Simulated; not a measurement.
# Run report: WH$_{8}$SO, molecular dynamics (part 1 of 2)

System: WH$_{8}$SO.
Method: RKS PBE0-D4/def2-SVP.

It belongs to a series of runs on one base structure; here: dynamics from the highest image of the converged band. Figures and captions count atoms from 1; the log counts them from 0 in places.

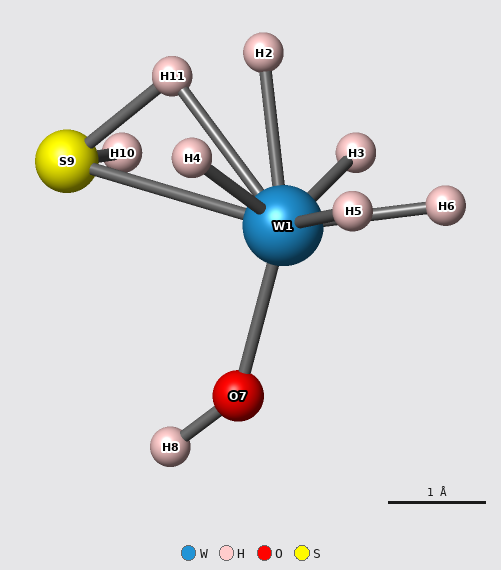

*The input geometry (ball-and-stick view, seen at a tilt; atoms are numbered from 1 in the order of the input). Sticks mark near contacts.*

Bond lengths as drawn: H–O 0.96 Å, H–S 1.35 to 1.54 Å, H–W 1.68 to 2.04 Å, O–W 1.85 Å and S–W 2.68 Å.

Input:
```yaml
crystal:
  periodic: [false, false, false]
  atoms:
    - { symbol: W, position_ang: [0.080123, 0.058956, 0.003829] }
    - { symbol: H, position_ang: [0.231996, 0.279409, 1.78324] }
    - { symbol: H, position_ang: [1.261735, -0.878489, 0.753113] }
    - { symbol: H, position_ang: [-0.951659, 1.195908, 0.699593] }
    - { symbol: H, position_ang: [-1.536383, -0.401038, 0.189733] }
    - { symbol: H, position_ang: [-0.312705, -1.571657, 0.247301] }
    - { symbol: O, position_ang: [0.481546, 0.424894, -1.768464] }
    - { symbol: H, position_ang: [0.980006, 1.043123, -2.314803] }
    - { symbol: S, position_ang: [1.760915, 2.061311, 0.600926] }
    - { symbol: H, position_ang: [2.87785, 1.304794, 0.682502] }
    - { symbol: H, position_ang: [0.952274, 1.111289, 1.511631] }
basis:
  gaussian: { orbitals: def2-SVP }
hamiltonian:
  xc: pbe0
  dispersion: d4
md:
  timestep: 0.5
  n_steps: 88
  ensemble: nve
  temperature: 100.0
  initial_velocities: maxwell_boltzmann
  seed: 10056
```

Run on 2 threads of Intel Xeon @ 2.50GHz (Skylake/Cascade Lake), 12 GiB of memory available, shared host.

Launch command:
```bash
dft run input.yaml --threads 2 --pin off --max-ram 3072MiB --backend cpu --events-out ev --progress --plain --runs-dir out
```

The program's output:
```
Engine: dft, x86_64-unknown-linux-gnu
Functional definition: PBE0
  parameter a = 0.25
  parameter kappa = 0.804
  parameter beta = 0.06672455060314922
  exchange = (1 - a)*pbe_x(kappa = kappa, mu = beta*pi^2/3) + a*exact_x
  correlation = pbe_c(beta = beta)
1117 factors; integrals over basis functions are off by at most 4.1e-4 eV
mean field evaluation 1: about -14821.9890 eV, gradient 4.3e1 eV
mean field evaluation 2: about -14811.8317 eV, gradient 8.5e1 eV
mean field evaluation 4: about -14825.3841 eV, gradient 5.8e0 eV
mean field evaluation 8: about -14825.5239 eV, gradient 5.5e-1 eV
mean field evaluation 16: about -14825.5247 eV, gradient 8.2e-5 eV
mean field -14825.52474974 eV, -544.8279854514 hartree, gradient 8.1e-5 eV, S^2 0.000000; 0 other end points of the search recorded, 0 dependent functions left out
the calculation of the forces begins
reference -14825.52479237 eV, -544.8279870178 hartree; 23, 23 occupied and 81, 81 virtual orbitals, 1117 factors
md step     0: t =     0.00 fs  T =   100.0 K  F+E_penalty+E_count = -14825.73696820 eV  E_kin = 0.116334 eV  conserved = -14825.62063420 eV  (29 SCF iters)
these checks for a lower state are left out or cut short: starts, cluster_reference, orbital_swaps, neighbouring_geometries, increment
1117 factors; integrals over basis functions are off by at most 4.0e-4 eV
mean field -14825.52232440 eV, -544.8278963218 hartree, gradient 1.4e-5 eV, S^2 0.000000; 0 other end points of the search recorded, 0 dependent functions left out
the calculation of the forces begins
reference -14825.52236702 eV, -544.8278978881 hartree; 23, 23 occupied and 81, 81 virtual orbitals, 1117 factors
md step     1: t =     0.50 fs  T =    98.0 K  F+E_penalty+E_count = -14825.73459341 eV  E_kin = 0.114001 eV  conserved = -14825.62059272 eV  (34 SCF iters, 7 dispersion substeps)
[... from here on the SCF iterations and repeated set-up lines of each step are left out, up to the last step ...]
md step     2: t =     1.00 fs  T =    92.6 K  F+E_penalty+E_count = -14825.72816809 eV  E_kin = 0.107682 eV  conserved = -14825.62048652 eV  (34 SCF iters, 7 dispersion substeps)
md step     3: t =     1.50 fs  T =    85.1 K  F+E_penalty+E_count = -14825.71933854 eV  E_kin = 0.098981 eV  conserved = -14825.62035714 eV  (35 SCF iters, 7 dispersion substeps)
md step     4: t =     2.00 fs  T =    77.2 K  F+E_penalty+E_count = -14825.71011235 eV  E_kin = 0.089857 eV  conserved = -14825.62025505 eV  (35 SCF iters, 7 dispersion substeps)
md step     5: t =     2.50 fs  T =    70.4 K  F+E_penalty+E_count = -14825.70208211 eV  E_kin = 0.081870 eV  conserved = -14825.62021245 eV  (35 SCF iters, 7 dispersion substeps)
md step     6: t =     3.00 fs  T =    65.1 K  F+E_penalty+E_count = -14825.69593085 eV  E_kin = 0.075704 eV  conserved = -14825.62022655 eV  (36 SCF iters, 7 dispersion substeps)
md step     7: t =     3.50 fs  T =    61.2 K  F+E_penalty+E_count = -14825.69146492 eV  E_kin = 0.071198 eV  conserved = -14825.62026721 eV  (36 SCF iters, 7 dispersion substeps)
md step     8: t =     4.00 fs  T =    58.2 K  F+E_penalty+E_count = -14825.68806541 eV  E_kin = 0.067765 eV  conserved = -14825.62030089 eV  (36 SCF iters, 7 dispersion substeps)
md step     9: t =     4.50 fs  T =    55.8 K  F+E_penalty+E_count = -14825.68520430 eV  E_kin = 0.064894 eV  conserved = -14825.62031034 eV  (36 SCF iters, 7 dispersion substeps)
md step    10: t =     5.00 fs  T =    53.7 K  F+E_penalty+E_count = -14825.68271608 eV  E_kin = 0.062416 eV  conserved = -14825.62030035 eV  (36 SCF iters, 7 dispersion substeps)
md step    11: t =     5.50 fs  T =    52.0 K  F+E_penalty+E_count = -14825.68074003 eV  E_kin = 0.060452 eV  conserved = -14825.62028806 eV  (36 SCF iters, 7 dispersion substeps)
md step    12: t =     6.00 fs  T =    50.9 K  F+E_penalty+E_count = -14825.67946234 eV  E_kin = 0.059172 eV  conserved = -14825.62029039 eV  (35 SCF iters, 7 dispersion substeps)
md step    13: t =     6.50 fs  T =    50.3 K  F+E_penalty+E_count = -14825.67885154 eV  E_kin = 0.058537 eV  conserved = -14825.62031492 eV  (35 SCF iters, 7 dispersion substeps)
md step    14: t =     7.00 fs  T =    50.0 K  F+E_penalty+E_count = -14825.67853485 eV  E_kin = 0.058178 eV  conserved = -14825.62035712 eV  (35 SCF iters, 7 dispersion substeps)
md step    15: t =     7.50 fs  T =    49.4 K  F+E_penalty+E_count = -14825.67787102 eV  E_kin = 0.057470 eV  conserved = -14825.62040054 eV  (34 SCF iters, 7 dispersion substeps)
md step    16: t =     8.00 fs  T =    47.9 K  F+E_penalty+E_count = -14825.67620125 eV  E_kin = 0.055777 eV  conserved = -14825.62042409 eV  (30 SCF iters, 7 dispersion substeps)
md step    17: t =     8.50 fs  T =    45.4 K  F+E_penalty+E_count = -14825.67318290 eV  E_kin = 0.052773 eV  conserved = -14825.62041000 eV  (34 SCF iters, 7 dispersion substeps)
md step    18: t =     9.00 fs  T =    41.9 K  F+E_penalty+E_count = -14825.66906471 eV  E_kin = 0.048710 eV  conserved = -14825.62035466 eV  (34 SCF iters, 7 dispersion substeps)
md step    19: t =     9.50 fs  T =    38.2 K  F+E_penalty+E_count = -14825.66473330 eV  E_kin = 0.044458 eV  conserved = -14825.62027552 eV  (34 SCF iters, 7 dispersion substeps)
md step    20: t =    10.00 fs  T =    35.4 K  F+E_penalty+E_count = -14825.66142548 eV  E_kin = 0.041216 eV  conserved = -14825.62020920 eV  (34 SCF iters, 7 dispersion substeps)
md step    21: t =    10.50 fs  T =    34.4 K  F+E_penalty+E_count = -14825.66016840 eV  E_kin = 0.039977 eV  conserved = -14825.62019103 eV  (34 SCF iters, 7 dispersion substeps)
md step    22: t =    11.00 fs  T =    35.3 K  F+E_penalty+E_count = -14825.66124059 eV  E_kin = 0.041008 eV  conserved = -14825.62023214 eV  (35 SCF iters, 7 dispersion substeps)
md step    23: t =    11.50 fs  T =    37.6 K  F+E_penalty+E_count = -14825.66400404 eV  E_kin = 0.043694 eV  conserved = -14825.62030969 eV  (35 SCF iters, 7 dispersion substeps)
md step    24: t =    12.00 fs  T =    40.3 K  F+E_penalty+E_count = -14825.66725327 eV  E_kin = 0.046873 eV  conserved = -14825.62038038 eV  (35 SCF iters, 7 dispersion substeps)
md step    25: t =    12.50 fs  T =    42.5 K  F+E_penalty+E_count = -14825.66987604 eV  E_kin = 0.049469 eV  conserved = -14825.62040750 eV  (35 SCF iters, 7 dispersion substeps)
md step    26: t =    13.00 fs  T =    43.9 K  F+E_penalty+E_count = -14825.67142057 eV  E_kin = 0.051039 eV  conserved = -14825.62038111 eV  (34 SCF iters, 7 dispersion substeps)
md step    27: t =    13.50 fs  T =    44.7 K  F+E_penalty+E_count = -14825.67226358 eV  E_kin = 0.051945 eV  conserved = -14825.62031868 eV  (34 SCF iters, 7 dispersion substeps)
md step    28: t =    14.00 fs  T =    45.6 K  F+E_penalty+E_count = -14825.67334989 eV  E_kin = 0.053097 eV  conserved = -14825.62025315 eV  (34 SCF iters, 7 dispersion substeps)
md step    29: t =    14.50 fs  T =    47.7 K  F+E_penalty+E_count = -14825.67568783 eV  E_kin = 0.055472 eV  conserved = -14825.62021587 eV  (34 SCF iters, 7 dispersion substeps)
md step    30: t =    15.00 fs  T =    51.3 K  F+E_penalty+E_count = -14825.67985336 eV  E_kin = 0.059628 eV  conserved = -14825.62022534 eV  (33 SCF iters, 7 dispersion substeps)
md step    31: t =    15.50 fs  T =    56.2 K  F+E_penalty+E_count = -14825.68569294 eV  E_kin = 0.065411 eV  conserved = -14825.62028170 eV  (34 SCF iters, 7 dispersion substeps)
md step    32: t =    16.00 fs  T =    61.9 K  F+E_penalty+E_count = -14825.69231963 eV  E_kin = 0.071953 eV  conserved = -14825.62036698 eV  (34 SCF iters, 7 dispersion substeps)
md step    33: t =    16.50 fs  T =    67.0 K  F+E_penalty+E_count = -14825.69840021 eV  E_kin = 0.077950 eV  conserved = -14825.62045009 eV  (34 SCF iters, 7 dispersion substeps)
md step    34: t =    17.00 fs  T =    70.6 K  F+E_penalty+E_count = -14825.70264213 eV  E_kin = 0.082143 eV  conserved = -14825.62049891 eV  (30 SCF iters, 7 dispersion substeps)
md step    35: t =    17.50 fs  T =    72.0 K  F+E_penalty+E_count = -14825.70429609 eV  E_kin = 0.083802 eV  conserved = -14825.62049421 eV  (34 SCF iters, 7 dispersion substeps)
md step    36: t =    18.00 fs  T =    71.4 K  F+E_penalty+E_count = -14825.70344693 eV  E_kin = 0.083005 eV  conserved = -14825.62044152 eV  (34 SCF iters, 7 dispersion substeps)
md step    37: t =    18.50 fs  T =    69.2 K  F+E_penalty+E_count = -14825.70091914 eV  E_kin = 0.080548 eV  conserved = -14825.62037065 eV  (34 SCF iters, 7 dispersion substeps)
md step    38: t =    19.00 fs  T =    66.6 K  F+E_penalty+E_count = -14825.69782075 eV  E_kin = 0.077504 eV  conserved = -14825.62031722 eV  (35 SCF iters, 7 dispersion substeps)
md step    39: t =    19.50 fs  T =    64.2 K  F+E_penalty+E_count = -14825.69499848 eV  E_kin = 0.074699 eV  conserved = -14825.62029998 eV  (35 SCF iters, 7 dispersion substeps)
md step    40: t =    20.00 fs  T =    62.3 K  F+E_penalty+E_count = -14825.69275303 eV  E_kin = 0.072444 eV  conserved = -14825.62030897 eV  (35 SCF iters, 7 dispersion substeps)
md step    41: t =    20.50 fs  T =    60.7 K  F+E_penalty+E_count = -14825.69097638 eV  E_kin = 0.070658 eV  conserved = -14825.62031837 eV  (35 SCF iters, 7 dispersion substeps)
md step    42: t =    21.00 fs  T =    59.5 K  F+E_penalty+E_count = -14825.68953904 eV  E_kin = 0.069231 eV  conserved = -14825.62030817 eV  (35 SCF iters, 7 dispersion substeps)
md step    43: t =    21.50 fs  T =    58.7 K  F+E_penalty+E_count = -14825.68859720 eV  E_kin = 0.068319 eV  conserved = -14825.62027847 eV  (35 SCF iters, 7 dispersion substeps)
md step    44: t =    22.00 fs  T =    58.8 K  F+E_penalty+E_count = -14825.68860090 eV  E_kin = 0.068354 eV  conserved = -14825.62024710 eV  (35 SCF iters, 7 dispersion substeps)
md step    45: t =    22.50 fs  T =    60.0 K  F+E_penalty+E_count = -14825.69003007 eV  E_kin = 0.069794 eV  conserved = -14825.62023636 eV  (35 SCF iters, 7 dispersion substeps)
md step    46: t =    23.00 fs  T =    62.6 K  F+E_penalty+E_count = -14825.69305051 eV  E_kin = 0.072790 eV  conserved = -14825.62026059 eV  (35 SCF iters, 7 dispersion substeps)
md step    47: t =    23.50 fs  T =    66.2 K  F+E_penalty+E_count = -14825.69728538 eV  E_kin = 0.076965 eV  conserved = -14825.62032016 eV  (33 SCF iters, 7 dispersion substeps)
md step    48: t =    24.00 fs  T =    70.0 K  F+E_penalty+E_count = -14825.70180644 eV  E_kin = 0.081406 eV  conserved = -14825.62040028 eV  (34 SCF iters, 7 dispersion substeps)
md step    49: t =    24.50 fs  T =    73.0 K  F+E_penalty+E_count = -14825.70535802 eV  E_kin = 0.084881 eV  conserved = -14825.62047699 eV  (34 SCF iters, 7 dispersion substeps)
md step    50: t =    25.00 fs  T =    74.1 K  F+E_penalty+E_count = -14825.70674658 eV  E_kin = 0.086225 eV  conserved = -14825.62052151 eV  (34 SCF iters, 7 dispersion substeps)
md step    51: t =    25.50 fs  T =    72.9 K  F+E_penalty+E_count = -14825.70529374 eV  E_kin = 0.084782 eV  conserved = -14825.62051174 eV  (34 SCF iters, 7 dispersion substeps)
md step    52: t =    26.00 fs  T =    69.4 K  F+E_penalty+E_count = -14825.70118432 eV  E_kin = 0.080742 eV  conserved = -14825.62044262 eV  (30 SCF iters, 7 dispersion substeps)
md step    53: t =    26.50 fs  T =    64.6 K  F+E_penalty+E_count = -14825.69552985 eV  E_kin = 0.075194 eV  conserved = -14825.62033561 eV  (34 SCF iters, 7 dispersion substeps)
md step    54: t =    27.00 fs  T =    60.0 K  F+E_penalty+E_count = -14825.69002610 eV  E_kin = 0.069793 eV  conserved = -14825.62023316 eV  (34 SCF iters, 7 dispersion substeps)
md step    55: t =    27.50 fs  T =    56.8 K  F+E_penalty+E_count = -14825.68628996 eV  E_kin = 0.066110 eV  conserved = -14825.62017965 eV  (33 SCF iters, 7 dispersion substeps)
md step    56: t =    28.00 fs  T =    55.9 K  F+E_penalty+E_count = -14825.68518474 eV  E_kin = 0.064990 eV  conserved = -14825.62019448 eV  (35 SCF iters, 7 dispersion substeps)
md step    57: t =    28.50 fs  T =    57.0 K  F+E_penalty+E_count = -14825.68652051 eV  E_kin = 0.066259 eV  conserved = -14825.62026148 eV  (35 SCF iters, 7 dispersion substeps)
md step    58: t =    29.00 fs  T =    59.3 K  F+E_penalty+E_count = -14825.68929478 eV  E_kin = 0.068954 eV  conserved = -14825.62034092 eV  (35 SCF iters, 7 dispersion substeps)
md step    59: t =    29.50 fs  T =    61.8 K  F+E_penalty+E_count = -14825.69229602 eV  E_kin = 0.071901 eV  conserved = -14825.62039489 eV  (35 SCF iters, 7 dispersion substeps)
md step    60: t =    30.00 fs  T =    63.9 K  F+E_penalty+E_count = -14825.69469302 eV  E_kin = 0.074288 eV  conserved = -14825.62040531 eV  (33 SCF iters, 7 dispersion substeps)
md step    61: t =    30.50 fs  T =    65.3 K  F+E_penalty+E_count = -14825.69632122 eV  E_kin = 0.075943 eV  conserved = -14825.62037803 eV  (34 SCF iters, 7 dispersion substeps)
md step    62: t =    31.00 fs  T =    66.4 K  F+E_penalty+E_count = -14825.69760537 eV  E_kin = 0.077272 eV  conserved = -14825.62033336 eV  (34 SCF iters, 7 dispersion substeps)
md step    63: t =    31.50 fs  T =    67.9 K  F+E_penalty+E_count = -14825.69924892 eV  E_kin = 0.078955 eV  conserved = -14825.62029421 eV  (32 SCF iters, 7 dispersion substeps)
md step    64: t =    32.00 fs  T =    70.1 K  F+E_penalty+E_count = -14825.70187139 eV  E_kin = 0.081594 eV  conserved = -14825.62027758 eV  (32 SCF iters, 7 dispersion substeps)
md step    65: t =    32.50 fs  T =    73.4 K  F+E_penalty+E_count = -14825.70573539 eV  E_kin = 0.085445 eV  conserved = -14825.62029030 eV  (34 SCF iters, 7 dispersion substeps)
md step    66: t =    33.00 fs  T =    77.6 K  F+E_penalty+E_count = -14825.71064155 eV  E_kin = 0.090315 eV  conserved = -14825.62032670 eV  (33 SCF iters, 7 dispersion substeps)
md step    67: t =    33.50 fs  T =    82.2 K  F+E_penalty+E_count = -14825.71602026 eV  E_kin = 0.095649 eV  conserved = -14825.62037090 eV  (34 SCF iters, 7 dispersion substeps)
md step    68: t =    34.00 fs  T =    86.6 K  F+E_penalty+E_count = -14825.72118718 eV  E_kin = 0.100785 eV  conserved = -14825.62040242 eV  (34 SCF iters, 7 dispersion substeps)
md step    69: t =    34.50 fs  T =    90.5 K  F+E_penalty+E_count = -14825.72565922 eV  E_kin = 0.105252 eV  conserved = -14825.62040743 eV  (34 SCF iters, 7 dispersion substeps)
md step    70: t =    35.00 fs  T =    93.7 K  F+E_penalty+E_count = -14825.72935909 eV  E_kin = 0.108970 eV  conserved = -14825.62038923 eV  (30 SCF iters, 7 dispersion substeps)
md step    71: t =    35.50 fs  T =    96.4 K  F+E_penalty+E_count = -14825.73255432 eV  E_kin = 0.112185 eV  conserved = -14825.62036897 eV  (34 SCF iters, 7 dispersion substeps)
md step    72: t =    36.00 fs  T =    99.0 K  F+E_penalty+E_count = -14825.73553024 eV  E_kin = 0.115158 eV  conserved = -14825.62037203 eV  (34 SCF iters, 7 dispersion substeps)
md step    73: t =    36.50 fs  T =   101.3 K  F+E_penalty+E_count = -14825.73821131 eV  E_kin = 0.117805 eV  conserved = -14825.62040677 eV  (34 SCF iters, 7 dispersion substeps)
md step    74: t =    37.00 fs  T =   102.8 K  F+E_penalty+E_count = -14825.74003847 eV  E_kin = 0.119583 eV  conserved = -14825.62045594 eV  (34 SCF iters, 7 dispersion substeps)
md step    75: t =    37.50 fs  T =   102.9 K  F+E_penalty+E_count = -14825.74023719 eV  E_kin = 0.119750 eV  conserved = -14825.62048672 eV  (33 SCF iters, 7 dispersion substeps)
md step    76: t =    38.00 fs  T =   101.3 K  F+E_penalty+E_count = -14825.73831678 eV  E_kin = 0.117843 eV  conserved = -14825.62047338 eV  (34 SCF iters, 7 dispersion substeps)
md step    77: t =    38.50 fs  T =    98.0 K  F+E_penalty+E_count = -14825.73446675 eV  E_kin = 0.114054 eV  conserved = -14825.62041323 eV  (34 SCF iters, 7 dispersion substeps)
```

Run time: the PBE0-D4/def2-SVP dynamics run behind this (11 atoms in its input) took 6 min of wall time on 2 threads of Intel Xeon Platinum 8259CL (Skylake/Cascade Lake). The machine was shared, so the time is rough. The program was a development build.
